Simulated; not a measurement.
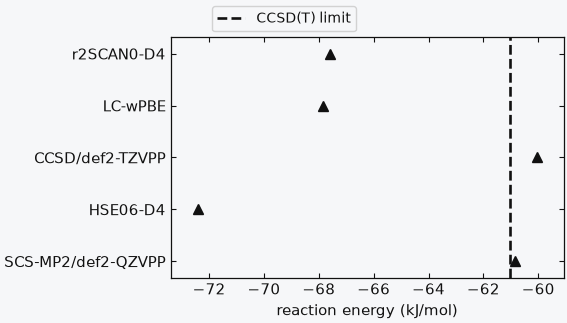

Electronic reaction energy of CH₅BrFGaOSi (FC([SiH3])[O][GaH][Br]) + HBr (Br) → GaHBr₂ ([Br][GaH][Br]) + CH₅FOSi (OC(F)[SiH3]) (SMILES in brackets) at several levels (functionals in def2-TZVPP unless a basis is named), isolated molecules at PBE0-D4 triple-zeta geometries, minima by their frequencies, no zero-point or thermal terms. The line is frozen-core CCSD(T) at the basis limit (MP2 extrapolated from triple and quadruple zeta, plus CCSD(T) less MP2 in a smaller set). No dispersion term is added to LC-wPBE. The distance of CCSD/def2-TZVPP and SCS-MP2/def2-QZVPP to the limit includes basis error. The limit lies 6.2 kJ/mol from CCSD(T)/def2-TZVPP, so the line itself is uncertain by a part of that.

**Which level comes closest to the line (CCSD(T) limit), and which misses most?**

Closest SCS-MP2/def2-QZVPP (−60.8 kJ/mol), against −61.0 kJ/mol; farthest HSE06-D4 (−72.4 kJ/mol).

**What range do the values span, the line included?**

From −72.4 kJ/mol (HSE06-D4) to −60.1 kJ/mol (CCSD/def2-TZVPP).

Known limits of this run: no scalar relativity up to krypton; outer-core shells are correlated without core-valence functions, which makes the correlated values less sure; one conformer of each flexible molecule.
